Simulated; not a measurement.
Run report: Si2H7ClO, molecular dynamics (part 1 of 3)

Si2H7ClO, computed with RKS r2SCANh/cc-pVDZ.

It belongs to a series of runs on one base structure; here: dynamics from the highest image of the converged band. Figures and captions count atoms from 1; the log counts them from 0 in places.

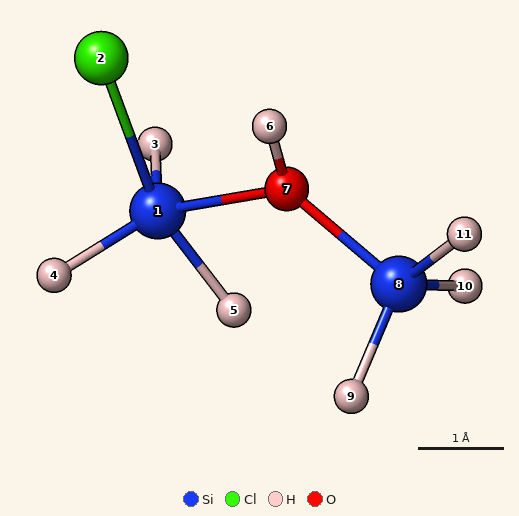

**Figure 1.** The input geometry (ball-and-stick view, seen at a tilt; atoms are numbered from 1 in the order of the input). Bond lengths as drawn: Cl–Si 2.31 Å, H–O 0.98 Å, H–Si 1.48 to 1.54 Å and O–Si 1.75 to 1.96 Å.

### Input file
```yaml
crystal:
  periodic: [false, false, false]
  atoms:
    - { symbol: Si, position_ang: [-0.034997, -0.739678, -1.346702] }
    - { symbol: Cl, position_ang: [1.850429, -1.982355, -0.869194] }
    - { symbol: H, position_ang: [-0.866221, -1.954851, -1.566881] }
    - { symbol: H, position_ang: [0.630741, -0.125269, -2.530959] }
    - { symbol: H, position_ang: [-1.131431, 0.308936, -1.104936] }
    - { symbol: H, position_ang: [1.180296, -0.68285, 0.790716] }
    - { symbol: O, position_ang: [0.362932, -0.221931, 0.502129] }
    - { symbol: Si, position_ang: [-0.378056, 1.11164, 1.357684] }
    - { symbol: H, position_ang: [-0.193505, 2.346138, 0.555829] }
    - { symbol: H, position_ang: [-1.805013, 0.77537, 1.577695] }
    - { symbol: H, position_ang: [0.384823, 1.164851, 2.63452] }
basis:
  gaussian: { orbitals: cc-pVDZ }
hamiltonian:
  xc: r2scanh
md:
  timestep: 0.5
  n_steps: 200
  ensemble: nve
  temperature: 100.0
  initial_velocities: maxwell_boltzmann
  seed: 11176
```

Command:
```bash
dft run input.yaml --threads 4 --pin off --max-ram 5120MiB --backend cpu --events-out ev --progress --plain --runs-dir out
```

### Output
```
Engine: dft, aarch64-unknown-linux-gnu
Functional definition: r2SCANh
  parameter a = 0.1
  parameter k0 = 0.174
  parameter k1 = 0.065
  parameter a1 = 4.9479
  exchange = (1 - a)*r2scan_x(k0 = k0, k1 = k1, a1 = a1) + a*exact_x
  correlation = r2scan_c
1130 factors; integrals over basis functions are off by at most 3.6e-4 eV
mean field evaluation 1: about -30433.7162 eV, gradient 3.8e1 eV
mean field evaluation 2: about -30430.1198 eV, gradient 5.9e1 eV
mean field evaluation 4: about -30436.2363 eV, gradient 1.8e0 eV
mean field evaluation 8: about -30436.2424 eV, gradient 8.3e-2 eV
mean field -30436.24238403 eV, -1118.5112771872 hartree, gradient 2.9e-5 eV, S^2 0.000000; 0 other end points of the search recorded, 0 dependent functions left out
the calculation of the forces begins
reference -30436.24239435 eV, -1118.5112775662 hartree; 30, 30 occupied and 73, 73 virtual orbitals, 1130 factors
md step     0: t =     0.00 fs  T =   100.0 K  F+E_penalty+E_count = -30436.24238403 eV  E_kin = 0.116334 eV  conserved = -30436.12605004 eV  (25 SCF iters)
these checks for a lower state are left out or cut short: starts, cluster_reference, orbital_swaps, neighbouring_geometries, increment
1130 factors; integrals over basis functions are off by at most 3.6e-4 eV
mean field evaluation 16: about -30436.2440 eV, gradient 4.6e-1 eV
mean field -30436.24065061 eV, -1118.5112134849 hartree, gradient 6.6e-5 eV, S^2 0.000000; 0 other end points of the search recorded, 0 dependent functions left out
the calculation of the forces begins
reference -30436.24066091 eV, -1118.5112138637 hartree; 30, 30 occupied and 73, 73 virtual orbitals, 1130 factors
md step     1: t =     0.50 fs  T =    98.5 K  F+E_penalty+E_count = -30436.24065061 eV  E_kin = 0.114619 eV  conserved = -30436.12603123 eV  (26 SCF iters)
[... from here on the SCF iterations and repeated set-up lines of each step are left out, up to the last step ...]
md step     2: t =     1.00 fs  T =    94.3 K  F+E_penalty+E_count = -30436.23565788 eV  E_kin = 0.109686 eV  conserved = -30436.12597227 eV  (26 SCF iters)
md step     3: t =     1.50 fs  T =    88.1 K  F+E_penalty+E_count = -30436.22834301 eV  E_kin = 0.102453 eV  conserved = -30436.12588969 eV  (23 SCF iters)
md step     4: t =     2.00 fs  T =    81.0 K  F+E_penalty+E_count = -30436.22001527 eV  E_kin = 0.094210 eV  conserved = -30436.12580493 eV  (23 SCF iters)
md step     5: t =     2.50 fs  T =    74.2 K  F+E_penalty+E_count = -30436.21201646 eV  E_kin = 0.086278 eV  conserved = -30436.12573838 eV  (23 SCF iters)
md step     6: t =     3.00 fs  T =    68.5 K  F+E_penalty+E_count = -30436.20539458 eV  E_kin = 0.079690 eV  conserved = -30436.12570505 eV  (23 SCF iters)
md step     7: t =     3.50 fs  T =    64.4 K  F+E_penalty+E_count = -30436.20067327 eV  E_kin = 0.074964 eV  conserved = -30436.12570973 eV  (23 SCF iters)
md step     8: t =     4.00 fs  T =    61.9 K  F+E_penalty+E_count = -30436.19778064 eV  E_kin = 0.072035 eV  conserved = -30436.12574571 eV  (23 SCF iters)
md step     9: t =     4.50 fs  T =    60.5 K  F+E_penalty+E_count = -30436.19615651 eV  E_kin = 0.070359 eV  conserved = -30436.12579708 eV  (23 SCF iters)
md step    10: t =     5.00 fs  T =    59.4 K  F+E_penalty+E_count = -30436.19500258 eV  E_kin = 0.069158 eV  conserved = -30436.12584428 eV  (23 SCF iters)
md step    11: t =     5.50 fs  T =    58.2 K  F+E_penalty+E_count = -30436.19358440 eV  E_kin = 0.067713 eV  conserved = -30436.12587175 eV  (23 SCF iters)
md step    12: t =     6.00 fs  T =    56.4 K  F+E_penalty+E_count = -30436.19146423 eV  E_kin = 0.065589 eV  conserved = -30436.12587566 eV  (23 SCF iters)
md step    13: t =     6.50 fs  T =    53.9 K  F+E_penalty+E_count = -30436.18856214 eV  E_kin = 0.062698 eV  conserved = -30436.12586412 eV  (23 SCF iters)
md step    14: t =     7.00 fs  T =    50.9 K  F+E_penalty+E_count = -30436.18503563 eV  E_kin = 0.059185 eV  conserved = -30436.12585075 eV  (22 SCF iters)
md step    15: t =     7.50 fs  T =    47.5 K  F+E_penalty+E_count = -30436.18107382 eV  E_kin = 0.055229 eV  conserved = -30436.12584518 eV  (22 SCF iters)
md step    16: t =     8.00 fs  T =    43.8 K  F+E_penalty+E_count = -30436.17675439 eV  E_kin = 0.050908 eV  conserved = -30436.12584597 eV  (22 SCF iters)
md step    17: t =     8.50 fs  T =    39.7 K  F+E_penalty+E_count = -30436.17206370 eV  E_kin = 0.046221 eV  conserved = -30436.12584274 eV  (22 SCF iters)
md step    18: t =     9.00 fs  T =    35.4 K  F+E_penalty+E_count = -30436.16705424 eV  E_kin = 0.041230 eV  conserved = -30436.12582387 eV  (23 SCF iters)
md step    19: t =     9.50 fs  T =    31.1 K  F+E_penalty+E_count = -30436.16201928 eV  E_kin = 0.036234 eV  conserved = -30436.12578555 eV  (23 SCF iters)
md step    20: t =    10.00 fs  T =    27.4 K  F+E_penalty+E_count = -30436.15755540 eV  E_kin = 0.031821 eV  conserved = -30436.12573410 eV  (23 SCF iters)
md step    21: t =    10.50 fs  T =    24.7 K  F+E_penalty+E_count = -30436.15446409 eV  E_kin = 0.028780 eV  conserved = -30436.12568381 eV  (26 SCF iters)
md step    22: t =    11.00 fs  T =    24.0 K  F+E_penalty+E_count = -30436.15352919 eV  E_kin = 0.027878 eV  conserved = -30436.12565112 eV  (22 SCF iters)
md step    23: t =    11.50 fs  T =    25.5 K  F+E_penalty+E_count = -30436.15525991 eV  E_kin = 0.029611 eV  conserved = -30436.12564860 eV  (22 SCF iters)
md step    24: t =    12.00 fs  T =    29.2 K  F+E_penalty+E_count = -30436.15969207 eV  E_kin = 0.034011 eV  conserved = -30436.12568109 eV  (22 SCF iters)
md step    25: t =    12.50 fs  T =    34.9 K  F+E_penalty+E_count = -30436.16631086 eV  E_kin = 0.040567 eV  conserved = -30436.12574413 eV  (22 SCF iters)
md step    26: t =    13.00 fs  T =    41.5 K  F+E_penalty+E_count = -30436.17412261 eV  E_kin = 0.048298 eV  conserved = -30436.12582447 eV  (23 SCF iters)
md step    27: t =    13.50 fs  T =    48.1 K  F+E_penalty+E_count = -30436.18186623 eV  E_kin = 0.055963 eV  conserved = -30436.12590278 eV  (23 SCF iters)
md step    28: t =    14.00 fs  T =    53.6 K  F+E_penalty+E_count = -30436.18831941 eV  E_kin = 0.062361 eV  conserved = -30436.12595856 eV  (23 SCF iters)
md step    29: t =    14.50 fs  T =    57.3 K  F+E_penalty+E_count = -30436.19261896 eV  E_kin = 0.066642 eV  conserved = -30436.12597688 eV  (23 SCF iters)
md step    30: t =    15.00 fs  T =    58.9 K  F+E_penalty+E_count = -30436.19449084 eV  E_kin = 0.068536 eV  conserved = -30436.12595452 eV  (23 SCF iters)
md step    31: t =    15.50 fs  T =    58.8 K  F+E_penalty+E_count = -30436.19429649 eV  E_kin = 0.068394 eV  conserved = -30436.12590233 eV  (23 SCF iters)
md step    32: t =    16.00 fs  T =    57.6 K  F+E_penalty+E_count = -30436.19286174 eV  E_kin = 0.067021 eV  conserved = -30436.12584076 eV  (23 SCF iters)
md step    33: t =    16.50 fs  T =    56.2 K  F+E_penalty+E_count = -30436.19115498 eV  E_kin = 0.065364 eV  conserved = -30436.12579140 eV  (23 SCF iters)
md step    34: t =    17.00 fs  T =    55.2 K  F+E_penalty+E_count = -30436.18995540 eV  E_kin = 0.064189 eV  conserved = -30436.12576662 eV  (23 SCF iters)
md step    35: t =    17.50 fs  T =    54.9 K  F+E_penalty+E_count = -30436.18965994 eV  E_kin = 0.063894 eV  conserved = -30436.12576633 eV  (23 SCF iters)
md step    36: t =    18.00 fs  T =    55.4 K  F+E_penalty+E_count = -30436.19028414 eV  E_kin = 0.064503 eV  conserved = -30436.12578076 eV  (23 SCF iters)
md step    37: t =    18.50 fs  T =    56.6 K  F+E_penalty+E_count = -30436.19160532 eV  E_kin = 0.065806 eV  conserved = -30436.12579913 eV  (23 SCF iters)
md step    38: t =    19.00 fs  T =    58.0 K  F+E_penalty+E_count = -30436.19333105 eV  E_kin = 0.067516 eV  conserved = -30436.12581481 eV  (23 SCF iters)
md step    39: t =    19.50 fs  T =    59.6 K  F+E_penalty+E_count = -30436.19520595 eV  E_kin = 0.069379 eV  conserved = -30436.12582697 eV  (23 SCF iters)
md step    40: t =    20.00 fs  T =    61.2 K  F+E_penalty+E_count = -30436.19703038 eV  E_kin = 0.071192 eV  conserved = -30436.12583796 eV  (23 SCF iters)
md step    41: t =    20.50 fs  T =    62.6 K  F+E_penalty+E_count = -30436.19862206 eV  E_kin = 0.072771 eV  conserved = -30436.12585096 eV  (23 SCF iters)
md step    42: t =    21.00 fs  T =    63.5 K  F+E_penalty+E_count = -30436.19976492 eV  E_kin = 0.073897 eV  conserved = -30436.12586787 eV  (23 SCF iters)
md step    43: t =    21.50 fs  T =    63.9 K  F+E_penalty+E_count = -30436.20018235 eV  E_kin = 0.074295 eV  conserved = -30436.12588728 eV  (23 SCF iters)
md step    44: t =    22.00 fs  T =    63.3 K  F+E_penalty+E_count = -30436.19955833 eV  E_kin = 0.073654 eV  conserved = -30436.12590472 eV  (26 SCF iters)
md step    45: t =    22.50 fs  T =    61.6 K  F+E_penalty+E_count = -30436.19761039 eV  E_kin = 0.071697 eV  conserved = -30436.12591307 eV  (23 SCF iters)
md step    46: t =    23.00 fs  T =    58.7 K  F+E_penalty+E_count = -30436.19420640 eV  E_kin = 0.068302 eV  conserved = -30436.12590409 eV  (23 SCF iters)
md step    47: t =    23.50 fs  T =    54.7 K  F+E_penalty+E_count = -30436.18949548 eV  E_kin = 0.063624 eV  conserved = -30436.12587161 eV  (23 SCF iters)
md step    48: t =    24.00 fs  T =    50.0 K  F+E_penalty+E_count = -30436.18399919 eV  E_kin = 0.058183 eV  conserved = -30436.12581662 eV  (23 SCF iters)
md step    49: t =    24.50 fs  T =    45.4 K  F+E_penalty+E_count = -30436.17859213 eV  E_kin = 0.052842 eV  conserved = -30436.12574966 eV  (23 SCF iters)
md step    50: t =    25.00 fs  T =    41.8 K  F+E_penalty+E_count = -30436.17432845 eV  E_kin = 0.048638 eV  conserved = -30436.12569040 eV  (23 SCF iters)
md step    51: t =    25.50 fs  T =    39.9 K  F+E_penalty+E_count = -30436.17213414 eV  E_kin = 0.046474 eV  conserved = -30436.12566018 eV  (22 SCF iters)
md step    52: t =    26.00 fs  T =    40.2 K  F+E_penalty+E_count = -30436.17247823 eV  E_kin = 0.046807 eV  conserved = -30436.12567169 eV  (22 SCF iters)
md step    53: t =    26.50 fs  T =    42.5 K  F+E_penalty+E_count = -30436.17517969 eV  E_kin = 0.049458 eV  conserved = -30436.12572189 eV  (23 SCF iters)
md step    54: t =    27.00 fs  T =    46.1 K  F+E_penalty+E_count = -30436.17945698 eV  E_kin = 0.053664 eV  conserved = -30436.12579304 eV  (23 SCF iters)
md step    55: t =    27.50 fs  T =    50.1 K  F+E_penalty+E_count = -30436.18420182 eV  E_kin = 0.058340 eV  conserved = -30436.12586162 eV  (23 SCF iters)
md step    56: t =    28.00 fs  T =    53.7 K  F+E_penalty+E_count = -30436.18834360 eV  E_kin = 0.062435 eV  conserved = -30436.12590887 eV  (23 SCF iters)
md step    57: t =    28.50 fs  T =    56.1 K  F+E_penalty+E_count = -30436.19114469 eV  E_kin = 0.065218 eV  conserved = -30436.12592674 eV  (23 SCF iters)
md step    58: t =    29.00 fs  T =    57.1 K  F+E_penalty+E_count = -30436.19233130 eV  E_kin = 0.066414 eV  conserved = -30436.12591779 eV  (23 SCF iters)
md step    59: t =    29.50 fs  T =    56.9 K  F+E_penalty+E_count = -30436.19205643 eV  E_kin = 0.066165 eV  conserved = -30436.12589131 eV  (23 SCF iters)
md step    60: t =    30.00 fs  T =    55.8 K  F+E_penalty+E_count = -30436.19075336 eV  E_kin = 0.064895 eV  conserved = -30436.12585862 eV  (23 SCF iters)
md step    61: t =    30.50 fs  T =    54.3 K  F+E_penalty+E_count = -30436.18895395 eV  E_kin = 0.063124 eV  conserved = -30436.12582963 eV  (23 SCF iters)
md step    62: t =    31.00 fs  T =    52.7 K  F+E_penalty+E_count = -30436.18713092 eV  E_kin = 0.061321 eV  conserved = -30436.12580981 eV  (23 SCF iters)
md step    63: t =    31.50 fs  T =    51.4 K  F+E_penalty+E_count = -30436.18560603 eV  E_kin = 0.059806 eV  conserved = -30436.12580004 eV  (23 SCF iters)
md step    64: t =    32.00 fs  T =    50.5 K  F+E_penalty+E_count = -30436.18453933 eV  E_kin = 0.058743 eV  conserved = -30436.12579663 eV  (23 SCF iters)
md step    65: t =    32.50 fs  T =    50.0 K  F+E_penalty+E_count = -30436.18399309 eV  E_kin = 0.058200 eV  conserved = -30436.12579275 eV  (23 SCF iters)
md step    66: t =    33.00 fs  T =    50.1 K  F+E_penalty+E_count = -30436.18403397 eV  E_kin = 0.058250 eV  conserved = -30436.12578393 eV  (23 SCF iters)
md step    67: t =    33.50 fs  T =    50.7 K  F+E_penalty+E_count = -30436.18480025 eV  E_kin = 0.059028 eV  conserved = -30436.12577218 eV  (26 SCF iters)
md step    68: t =    34.00 fs  T =    52.2 K  F+E_penalty+E_count = -30436.18646627 eV  E_kin = 0.060699 eV  conserved = -30436.12576766 eV  (23 SCF iters)
md step    69: t =    34.50 fs  T =    54.4 K  F+E_penalty+E_count = -30436.18908571 eV  E_kin = 0.063302 eV  conserved = -30436.12578328 eV  (23 SCF iters)
md step    70: t =    35.00 fs  T =    57.2 K  F+E_penalty+E_count = -30436.19239332 eV  E_kin = 0.066568 eV  conserved = -30436.12582560 eV  (23 SCF iters)
md step    71: t =    35.50 fs  T =    60.0 K  F+E_penalty+E_count = -30436.19571058 eV  E_kin = 0.069824 eV  conserved = -30436.12588679 eV  (23 SCF iters)
md step    72: t =    36.00 fs  T =    62.0 K  F+E_penalty+E_count = -30436.19807141 eV  E_kin = 0.072126 eV  conserved = -30436.12594568 eV  (23 SCF iters)
md step    73: t =    36.50 fs  T =    62.4 K  F+E_penalty+E_count = -30436.19854941 eV  E_kin = 0.072572 eV  conserved = -30436.12597782 eV  (22 SCF iters)
md step    74: t =    37.00 fs  T =    60.7 K  F+E_penalty+E_count = -30436.19663258 eV  E_kin = 0.070664 eV  conserved = -30436.12596831 eV  (23 SCF iters)
md step    75: t =    37.50 fs  T =    57.2 K  F+E_penalty+E_count = -30436.19245629 eV  E_kin = 0.066538 eV  conserved = -30436.12591827 eV  (23 SCF iters)
md step    76: t =    38.00 fs  T =    52.4 K  F+E_penalty+E_count = -30436.18679132 eV  E_kin = 0.060948 eV  conserved = -30436.12584306 eV  (23 SCF iters)
md step    77: t =    38.50 fs  T =    47.3 K  F+E_penalty+E_count = -30436.18080875 eV  E_kin = 0.055044 eV  conserved = -30436.12576511 eV  (23 SCF iters)
md step    78: t =    39.00 fs  T =    43.0 K  F+E_penalty+E_count = -30436.17572974 eV  E_kin = 0.050024 eV  conserved = -30436.12570574 eV  (22 SCF iters)
md step    79: t =    39.50 fs  T =    40.2 K  F+E_penalty+E_count = -30436.17248855 eV  E_kin = 0.046810 eV  conserved = -30436.12567897 eV  (22 SCF iters)
md step    80: t =    40.00 fs  T =    39.4 K  F+E_penalty+E_count = -30436.17150908 eV  E_kin = 0.045821 eV  conserved = -30436.12568827 eV  (22 SCF iters)
md step    81: t =    40.50 fs  T =    40.3 K  F+E_penalty+E_count = -30436.17264926 eV  E_kin = 0.046923 eV  conserved = -30436.12572622 eV  (22 SCF iters)
md step    82: t =    41.00 fs  T =    42.6 K  F+E_penalty+E_count = -30436.17531853 eV  E_kin = 0.049541 eV  conserved = -30436.12577711 eV  (22 SCF iters)
md step    83: t =    41.50 fs  T =    45.5 K  F+E_penalty+E_count = -30436.17872490 eV  E_kin = 0.052902 eV  conserved = -30436.12582292 eV  (23 SCF iters)
md step    84: t =    42.00 fs  T =    48.4 K  F+E_penalty+E_count = -30436.18215929 eV  E_kin = 0.056309 eV  conserved = -30436.12584981 eV  (23 SCF iters)
md step    85: t =    42.50 fs  T =    51.0 K  F+E_penalty+E_count = -30436.18520259 eV  E_kin = 0.059347 eV  conserved = -30436.12585599 eV  (23 SCF iters)
md step    86: t =    43.00 fs  T =    53.2 K  F+E_penalty+E_count = -30436.18775303 eV  E_kin = 0.061901 eV  conserved = -30436.12585179 eV  (23 SCF iters)
md step    87: t =    43.50 fs  T =    55.0 K  F+E_penalty+E_count = -30436.18986699 eV  E_kin = 0.064014 eV  conserved = -30436.12585333 eV  (23 SCF iters)
md step    88: t =    44.00 fs  T =    56.4 K  F+E_penalty+E_count = -30436.19151942 eV  E_kin = 0.065650 eV  conserved = -30436.12586977 eV  (23 SCF iters)
md step    89: t =    44.50 fs  T =    57.2 K  F+E_penalty+E_count = -30436.19246483 eV  E_kin = 0.066569 eV  conserved = -30436.12589589 eV  (23 SCF iters)
md step    90: t =    45.00 fs  T =    57.1 K  F+E_penalty+E_count = -30436.19231696 eV  E_kin = 0.066403 eV  conserved = -30436.12591445 eV  (26 SCF iters)
md step    91: t =    45.50 fs  T =    55.8 K  F+E_penalty+E_count = -30436.19081106 eV  E_kin = 0.064904 eV  conserved = -30436.12590692 eV  (23 SCF iters)
md step    92: t =    46.00 fs  T =    53.5 K  F+E_penalty+E_count = -30436.18807969 eV  E_kin = 0.062213 eV  conserved = -30436.12586664 eV  (23 SCF iters)
md step    93: t =    46.50 fs  T =    50.7 K  F+E_penalty+E_count = -30436.18475621 eV  E_kin = 0.058953 eV  conserved = -30436.12580305 eV  (23 SCF iters)
md step    94: t =    47.00 fs  T =    48.2 K  F+E_penalty+E_count = -30436.18183418 eV  E_kin = 0.056097 eV  conserved = -30436.12573736 eV  (23 SCF iters)
md step    95: t =    47.50 fs  T =    47.0 K  F+E_penalty+E_count = -30436.18034308 eV  E_kin = 0.054651 eV  conserved = -30436.12569255 eV  (23 SCF iters)
md step    96: t =    48.00 fs  T =    47.5 K  F+E_penalty+E_count = -30436.18098403 eV  E_kin = 0.055298 eV  conserved = -30436.12568575 eV  (22 SCF iters)
md step    97: t =    48.50 fs  T =    50.0 K  F+E_penalty+E_count = -30436.18386185 eV  E_kin = 0.058140 eV  conserved = -30436.12572177 eV  (22 SCF iters)
md step    98: t =    49.00 fs  T =    53.8 K  F+E_penalty+E_count = -30436.18840705 eV  E_kin = 0.062615 eV  conserved = -30436.12579212 eV  (22 SCF iters)
md step    99: t =    49.50 fs  T =    58.1 K  F+E_penalty+E_count = -30436.19350848 eV  E_kin = 0.067631 eV  conserved = -30436.12587724 eV  (23 SCF iters)
md step   100: t =    50.00 fs  T =    61.8 K  F+E_penalty+E_count = -30436.19781911 eV  E_kin = 0.071867 eV  conserved = -30436.12595201 eV  (23 SCF iters)
md step   101: t =    50.50 fs  T =    63.7 K  F+E_penalty+E_count = -30436.20014846 eV  E_kin = 0.074154 eV  conserved = -30436.12599441 eV  (23 SCF iters)
md step   102: t =    51.00 fs  T =    63.5 K  F+E_penalty+E_count = -30436.19981612 eV  E_kin = 0.073824 eV  conserved = -30436.12599170 eV  (23 SCF iters)
md step   103: t =    51.50 fs  T =    60.9 K  F+E_penalty+E_count = -30436.19684558 eV  E_kin = 0.070898 eV  conserved = -30436.12594732 eV  (23 SCF iters)
md step   104: t =    52.00 fs  T =    56.8 K  F+E_penalty+E_count = -30436.19190851 eV  E_kin = 0.066028 eV  conserved = -30436.12588036 eV  (23 SCF iters)
md step   105: t =    52.50 fs  T =    51.8 K  F+E_penalty+E_count = -30436.18603263 eV  E_kin = 0.060216 eV  conserved = -30436.12581652 eV  (23 SCF iters)
```

The r2SCANh/cc-pVDZ dynamics run behind this (11 atoms in its input) needed 14 min of wall time on 4 threads of Arm Neoverse N1, with a peak memory of 0.28 GiB. The host was shared, and the program was a development build.
